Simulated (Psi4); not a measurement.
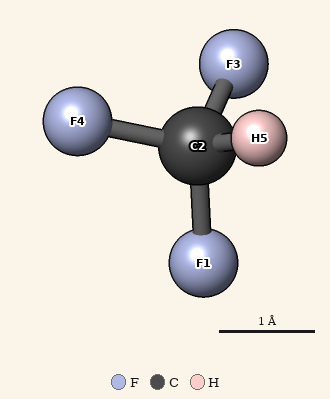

Figure 1. The input geometry (ball-and-stick view, seen at a tilt; atoms are numbered from 1 in the order of the input). Bond lengths as drawn: C–F 1.33 Å and C–H 1.09 Å.

# Geometry relaxation, with input and output: CHF$_{3}$ (part 1 of 4)

CHF$_{3}$, SMILES FC(F)F, computed with HF/3-21G, RHF (Psi4 1.11).

The geometry comes from this level: PBE0-D4/def2-TZVP.

### Input (run.py)
```python
import psi4

psi4.set_memory('1600 MB')
psi4.set_num_threads(1)
psi4.set_output_file('chf3.out', False)

mol = psi4.geometry("""
F     -0.668650    -0.329700     1.079190
C      0.019500     0.056360     0.006820
F      1.047350    -0.773770    -0.157470
F     -0.772570    -0.035090    -1.059420
H      0.374370     1.082210     0.130870
units angstrom
symmetry c1
""")

psi4.set_options(dict(puream=True, scf_type='pk', g_convergence='gau_tight', geom_maxiter=50))

result = psi4.optimize("scf/3-21G", molecule=mol)
print('E =', round(result, 9))
print(mol.to_string(dtype='xyz', units='Angstrom'))
```

Hardware: 1 thread of Intel Xeon @ 2.50GHz (Skylake/Cascade Lake), 16 GiB of memory available, shared host.

Launch command:
```bash
python run.py
```

### Output
```
Psi4 1.11 release

gradient() will perform analytic gradient computation.

   => Loading Basis Set <=

    Name: 3-21G
    Role: ORBITAL
    Keyword: BASIS

         ---------------------------------------------------------
                                   SCF
                              RHF Reference
                        1 Threads,   1525 MiB Core
         ---------------------------------------------------------

  ==> Geometry <==

    Molecular point group: c1
    Full point group: C1

    Geometry (in Angstrom), charge = 0, multiplicity = 1:

       Center              X                  Y                   Z               Mass
    ------------   -----------------  -----------------  -----------------  -----------------
         F           -0.570488518238    -0.045943392691     1.113507741652    18.998403162730
         C            0.117661481762     0.340116607309     0.041137741652    12.000000000000
         F            1.145511481762    -0.490013392691    -0.123152258348    18.998403162730
         F           -0.674408518238     0.248666607309    -1.025102258348    18.998403162730
         H            0.472531481762     1.365966607309     0.165187741652     1.007825032230

  Running in c1 symmetry.

  Rotational constants: A =      0.34634  B =      0.34634  C =      0.18995 [cm^-1]
  Rotational constants: A =  10383.15906  B =  10382.94426  C =   5694.66968 [MHz]
  Nuclear repulsion =  133.952934315841190

  Charge       = 0
  Multiplicity = 1
  Electrons    = 34
  Nalpha       = 17
  Nbeta        = 17

  ==> Algorithm <==

  SCF Algorithm Type is PK.
  DIIS enabled.
  MOM disabled.
  Fractional occupation disabled.
  Guess Type is SAD.
  Energy threshold   = 1.00e-08
  Density threshold  = 1.00e-08
  Integral threshold = 1.00e-12

  ==> Primary Basis <==

  Basis Set: 3-21G
    Blend: 3-21G
    Number of shells: 22
    Number of basis functions: 38
    Number of Cartesian functions: 38
    Spherical Harmonics?: true
    Max angular momentum: 1

  ==> Integral Setup <==

  Using in-core PK algorithm.
   Calculation information:
      Number of atoms:                   5
      Number of AO shells:              22
      Number of primitives:             39
      Number of atomic orbitals:        38
      Number of basis functions:        38

      Integral cutoff                 1.00e-12
      Number of threads:                 1

  Performing in-core PK
  Using 549822 doubles for integral storage.
  We computed 27814 shell quartets total.
  Whereas there are 32131 unique shell quartets.

  ==> DiskJK: Disk-Based J/K Matrices <==

    J tasked:                  Yes
    K tasked:                  Yes
    wK tasked:                  No
    Memory [MiB]:             1144
    Schwarz Cutoff:          1E-12

  Minimum eigenvalue in the overlap matrix is 3.4266503979E-02.
  Reciprocal condition number of the overlap matrix is 1.0404365567E-02.
    Using symmetric orthogonalization.

  ==> Pre-Iterations <==

  SCF Guess: Superposition of Atomic Densities via on-the-fly atomic UHF (no occupation information).

   -------------------------
    Irrep   Nso     Nmo
   -------------------------
     A         38      38
   -------------------------
    Total      38      38
   -------------------------

  ==> Iterations <==

                        Total Energy        Delta E     RMS |[F,P]|

   @RHF iter SAD:  -334.36016491032342   -3.34360e+02   0.00000e+00
   @RHF iter   1:  -334.85596903788394   -4.95804e-01   1.18309e-02 ADIIS/DIIS
   @RHF iter   2:  -334.93134138477325   -7.53723e-02   6.57203e-03 ADIIS/DIIS
   @RHF iter   3:  -334.95006082492699   -1.87194e-02   7.99858e-04 ADIIS/DIIS
   @RHF iter   4:  -334.95061325600335   -5.52431e-04   2.08130e-04 ADIIS/DIIS
   @RHF iter   5:  -334.95067188406227   -5.86281e-05   4.43155e-05 DIIS
   @RHF iter   6:  -334.95067524717393   -3.36311e-06   6.62837e-06 DIIS
   @RHF iter   7:  -334.95067531376162   -6.65877e-08   6.73699e-07 DIIS
   @RHF iter   8:  -334.95067531436098   -5.99357e-10   1.18659e-07 DIIS
   @RHF iter   9:  -334.95067531438212   -2.11458e-11   2.28494e-08 DIIS
   @RHF iter  10:  -334.95067531438269   -5.68434e-13   4.56088e-09 DIIS
  Energy and wave function converged.

  ==> Post-Iterations <==

    Orbital Energies [Eh]
    ---------------------

    Doubly Occupied:

       1A    -26.213475     2A    -26.212246     3A    -26.212243
       4A    -11.461281     5A     -1.736518     6A     -1.632890
       7A     -1.632886     8A     -0.971565     9A     -0.844833
      10A     -0.808526    11A     -0.808525    12A     -0.689323
      13A     -0.689323    14A     -0.648738    15A     -0.648737
      16A     -0.637744    17A     -0.583913

    Virtual:

      18A      0.280530    19A      0.373683    20A      0.373684
      21A      0.465283    22A      0.877024    23A      0.877026
      24A      0.953411    25A      1.141559    26A      1.469490
      27A      2.109686    28A      2.109691    29A      2.346784
      30A      2.350608    31A      2.350608    32A      2.370492
      33A      2.480850    34A      2.480853    35A      2.554963
      36A      3.849219    37A      3.849226    38A      4.569602

    Final Occupation by Irrep:
              A
    DOCC [    17 ]
    NA   [    17 ]
    NB   [    17 ]

  @RHF Final Energy:  -334.95067531438269

   => Energetics <=

    Nuclear Repulsion Energy =            133.9529343158411905
    One-Electron Energy =                -732.9416859268860662
    Two-Electron Energy =                 264.0380762966622115
    Total Energy =                       -334.9506753143826927

Computation Completed

Properties will be evaluated at   0.000000,   0.000000,   0.000000 [a0]

Properties computed using the SCF density matrix

 Multipole Moments:

 ------------------------------------------------------------------------------------
     Multipole            Electronic (a.u.)      Nuclear  (a.u.)        Total (a.u.)
 ------------------------------------------------------------------------------------

 L = 1.  Multiply by 2.5417464519 to convert [e a0] to [Debye]
 Dipole X            :         -0.2781547            0.5367396            0.2585849
 Dipole Y            :         -0.8041012            1.5515684            0.7474672
 Dipole Z            :         -0.0972196            0.1876370            0.0904174
 Magnitude           :                                                    0.7960833

 ------------------------------------------------------------------------------------

	total time  =          1 seconds =       0.02 minutes

         ------------------------------------------------------------
                                   SCF GRAD
         ------------------------------------------------------------

  ==> Geometry <==

    Molecular point group: c1
    Full point group: C1

    Geometry (in Angstrom), charge = 0, multiplicity = 1:

       Center              X                  Y                   Z               Mass
    ------------   -----------------  -----------------  -----------------  -----------------
         F           -0.570488518238    -0.045943392691     1.113507741652    18.998403162730
         C            0.117661481762     0.340116607309     0.041137741652    12.000000000000
         F            1.145511481762    -0.490013392691    -0.123152258348    18.998403162730
         F           -0.674408518238     0.248666607309    -1.025102258348    18.998403162730
         H            0.472531481762     1.365966607309     0.165187741652     1.007825032230

  Nuclear repulsion =  133.952934315841190

  ==> Basis Set <==

  Basis Set: 3-21G
    Blend: 3-21G
    Number of shells: 22
    Number of basis functions: 38
    Number of Cartesian functions: 38
    Spherical Harmonics?: true
    Max angular momentum: 1

  ==> DirectJKGrad: Integral-Direct SCF Gradients <==

    Gradient:                    1
    J tasked:                  Yes
    K tasked:                  Yes
    wK tasked:                  No
    Integrals threads:           1
    Schwarz Cutoff:          1E-12

  -Total Gradient:
     Atom            X                  Y                   Z
    ------   -----------------  -----------------  -----------------
       1        0.007821726517     0.004583110772    -0.012026353477
       2       -0.011220848304    -0.032447632094    -0.003913654217
       3       -0.011467865695     0.009573002561     0.001877558822
       4        0.008982692471     0.001274481414     0.012007641320
       5        0.005884295011     0.017017037347     0.002054807554

	total time  =          0 seconds =       0.00 minutes

    			-----------------------------------------

    			 OPTKING 3.0: for geometry optimizations

    			        with contributions from

    			-----------------------------------------

	                            ===> Fragment 1 <==

	 Z (Atomic Numbers)          Masses                          Geom
	       9.000000            18.998403         -1.07806706 -0.08682043  2.10422467
	       6.000000            12.000000          0.22234798  0.64272724  0.07773907
	       9.000000            18.998403          2.16470297 -0.92599111 -0.23272404
	       9.000000            18.998403         -1.27444740  0.46991178 -1.93716252
	       1.000000             1.007825          0.89295509  2.58130278  0.31215959

	 - Coordinate -           - BOHR/RAD -       - ANG/DEG -
	 R(1,2)           =         2.515942           1.331379
	 R(2,3)           =         2.515951           1.331384
	 R(2,4)           =         2.515967           1.331392
	 R(2,5)           =         2.064641           1.092561
	 B(1,2,3)         =         1.894020         108.519358
	 B(1,2,4)         =         1.894030         108.519948
	 B(1,2,5)         =         1.926975         110.407506
	 B(3,2,4)         =         1.894033         108.520070
	 B(3,2,5)         =         1.926973         110.407430
	 B(4,2,5)         =         1.926932         110.405065
	 O(1,2,3,4)       =        -0.995854         -57.058207
	 O(1,2,3,5)       =         0.946999          54.259068
	 O(1,2,4,5)       =        -0.947010         -54.259700
	 O(3,2,1,4)       =         0.995852          57.058144
	 O(3,2,1,5)       =        -0.947000         -54.259108
	 O(3,2,4,5)       =         0.947010          54.259658
	 O(4,2,1,3)       =        -0.995847         -57.057839
	 O(4,2,1,5)       =         0.947032          54.260963
	 O(4,2,3,5)       =        -0.947031         -54.260880
	 O(5,2,1,3)       =         0.931085          53.347226
	 O(5,2,1,4)       =        -0.931121         -53.349286
	 O(5,2,3,4)       =         0.931121          53.349300

	        --- Internal Coordinate Step in ANG or DEG, aJ/ANG or AJ/DEG ---
	-------------------------------------------------------------------------------
	           Coordinate      Previous         Force          Change          New
	           ----------      --------        ------          ------        ------
	               R(1,2)       1.33138        0.12406        0.01342       1.34480
	               R(2,3)       1.33138        0.12403        0.01341       1.34480
	               R(2,4)       1.33139        0.12397        0.01341       1.34480
	               R(2,5)       1.09256       -0.14931       -0.02762       1.06495
	             B(1,2,3)     108.51936       -0.00000       -0.04415     108.47521
	             B(1,2,4)     108.51995       -0.00000       -0.04516     108.47479
	             B(1,2,5)     110.40751        0.00000        0.04275     110.45025
	             B(3,2,4)     108.52007       -0.00000       -0.04540     108.47467
	             B(3,2,5)     110.40743        0.00000        0.04272     110.45015
	             B(4,2,5)     110.40506        0.00000        0.04472     110.44979
	           O(1,2,3,4)     -57.05821       -0.00001       -0.10671     -57.16491
	           O(1,2,3,5)      54.25907       -0.00000       -0.02218      54.23689
	           O(1,2,4,5)     -54.25970        0.00000        0.02221     -54.23749
	           O(3,2,1,4)      57.05814        0.00001        0.10683      57.16497
	           O(3,2,1,5)     -54.25911        0.00000        0.02217     -54.23694
	           O(3,2,4,5)      54.25966       -0.00000       -0.02194      54.23771
	           O(4,2,1,3)     -57.05784       -0.00001       -0.10735     -57.16519
	           O(4,2,1,5)      54.26096       -0.00000       -0.02323      54.23773
	           O(4,2,3,5)     -54.26088        0.00000        0.02298     -54.23790
	           O(5,2,1,3)      53.34723       -0.00001       -0.06263      53.28460
	           O(5,2,1,4)     -53.34929        0.00001        0.06411     -53.28518
	           O(5,2,3,4)      53.34930       -0.00001       -0.06396      53.28534
	-------------------------------------------------------------------------------

	                                 ==> Convergence Check <==

	Measures of convergence in internal coordinates in au.

	Criteria marked as inactive (o), active & met (*), and active & unmet ( ).

	----------------------------------------------------------------------------------------------~
	   Step    Total Energy     Delta E     Max Force     RMS Force      Max Disp      RMS Disp   ~
	----------------------------------------------------------------------------------------------~
	  Convergence Criteria              o    1.50e-05 *    1.00e-05 *    6.00e-05 *    4.00e-05 *~
	----------------------------------------------------------------------------------------------~
	     1    -334.95067531   -3.35e+02 o    1.81e-02      6.77e-03      5.22e-02      1.46e-02    ~
	----------------------------------------------------------------------------------------------

Next Geometry in Ang
	Fragment 1 (Ang)

	    F  -0.5746946862  -0.0423777143   1.1248943122
	    C   0.1205511735   0.3484758385   0.0421459128
	    F   1.1581139299  -0.4907962059  -0.1238831656
	    F  -0.6796230063   0.2550985643  -1.0346509524
	    H   0.4664599979   1.3483925540   0.1630726013

    Structure for next step:
    Molecular point group: c1
    Full point group: C1

    Geometry (in Angstrom), charge = 0, multiplicity = 1:

    F           -0.575966149305    -0.046058499192     1.124451516990
    C            0.119279710379     0.344795053603     0.041703117518
    F            1.156842466773    -0.494476990757    -0.124325960805
    F           -0.680894469432     0.251417779462    -1.035093747673
    H            0.465188534795     1.344711769152     0.162629806049

gradient() will perform analytic gradient computation.

  ==> Geometry <==

    Molecular point group: c1
    Full point group: C1

    Geometry (in Angstrom), charge = 0, multiplicity = 1:

       Center              X                  Y                   Z               Mass
    ------------   -----------------  -----------------  -----------------  -----------------
         F           -0.575966149305    -0.046058499192     1.124451516990    18.998403162730
         C            0.119279710379     0.344795053603     0.041703117518    12.000000000000
         F            1.156842466773    -0.494476990757    -0.124325960805    18.998403162730
         F           -0.680894469432     0.251417779462    -1.035093747673    18.998403162730
         H            0.465188534795     1.344711769152     0.162629806049     1.007825032230

  Running in c1 symmetry.

  Rotational constants: A =      0.34034  B =      0.34034  C =      0.18629 [cm^-1]
  Rotational constants: A =  10203.13410  B =  10203.09630  C =   5584.78805 [MHz]
  Nuclear repulsion =  132.843079467993249

  Charge       = 0
  Multiplicity = 1
  Electrons    = 34
  Nalpha       = 17
  Nbeta        = 17

  ==> Algorithm <==

  SCF Algorithm Type is PK.
  DIIS enabled.
  MOM disabled.
  Fractional occupation disabled.
  Guess Type is READ.
  Energy threshold   = 1.00e-08
  Density threshold  = 1.00e-08
  Integral threshold = 1.00e-12

   => Loading Basis Set <=

    Name: 3-21G
    Role: ORBITAL
    Keyword: BASIS

  Reading orbitals from file scr/output.180.npy, no projection.

  ==> Integral Setup <==

  Using in-core PK algorithm.
   Calculation information:
      Number of atoms:                   5
      Number of AO shells:              22
      Number of primitives:             39
      Number of atomic orbitals:        38
      Number of basis functions:        38

      Integral cutoff                 1.00e-12
      Number of threads:                 1

  Performing in-core PK
  Using 549822 doubles for integral storage.
  We computed 27729 shell quartets total.
  Whereas there are 32131 unique shell quartets.

  ==> DiskJK: Disk-Based J/K Matrices <==

    J tasked:                  Yes
    K tasked:                  Yes
    wK tasked:                  No
    Memory [MiB]:             1144
    Schwarz Cutoff:          1E-12
```

Timing: the Psi4 run behind this (5 atoms in its input) needed 4.2 s (wall time) on one thread of Intel Xeon Platinum 8259CL (Skylake/Cascade Lake). The machine was shared, so the time is rough.
